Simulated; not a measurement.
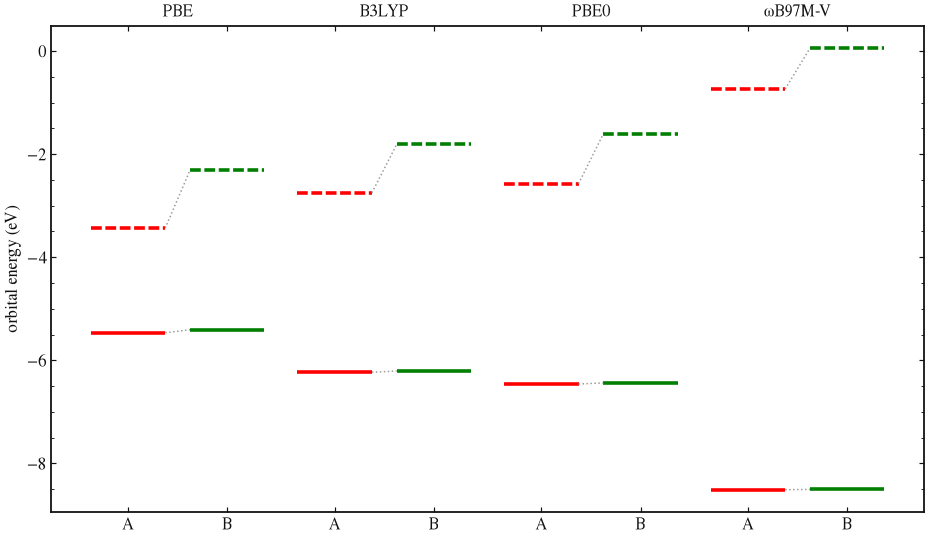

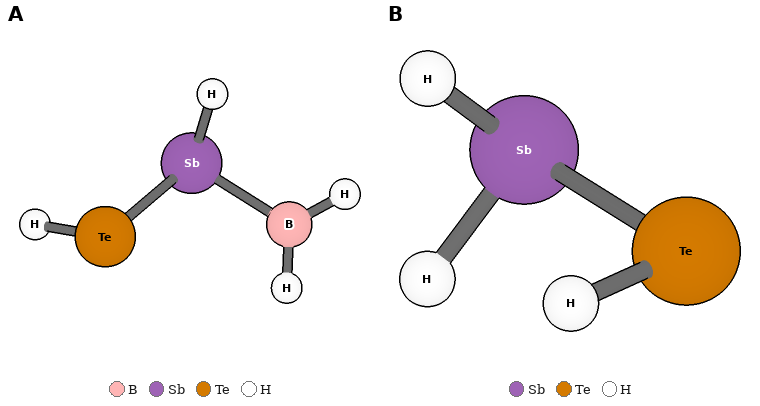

One change: A, BSbH₄Te (SMILES [BH2][SbH][TeH]), becomes B, SbH₃Te (SMILES [SbH2][TeH]). BH₂ on Sb is replaced by H. HOMO (solid) and LUMO (dashed) computed in def2-TZVPP at PBE0-D4/def2-TZVP geometries, both minima by their frequencies, gas phase. Empty levels above zero depend strongly on the basis.

**What does the change do to HOMO and LUMO?**

PBE: the HOMO rises by 0.06 eV, the LUMO rises by 1.13 eV, and the separation goes from 2.03 to 3.10 eV. B3LYP: the HOMO rises by 0.02 eV, the LUMO rises by 0.94 eV, and the separation goes from 3.48 to 4.40 eV. PBE0: the HOMO rises by 0.02 eV, the LUMO rises by 0.97 eV, and the separation goes from 3.88 to 4.83 eV. ωB97M-V: the HOMO hardly moves, the LUMO rises by 0.79 eV, and the separation goes from 7.77 to 8.56 eV.

**Do the functionals agree on the effect?**

They agree on the direction for both levels; the HOMO shift lies between 0.01 and 0.06 eV and the LUMO shift between 0.79 and 1.13 eV, while the separations themselves differ by up to 5.7 eV between functionals.

Known limits of this run: core potentials past krypton; spin-orbit coupling is left out, and with Sb and Te it can shift these values.
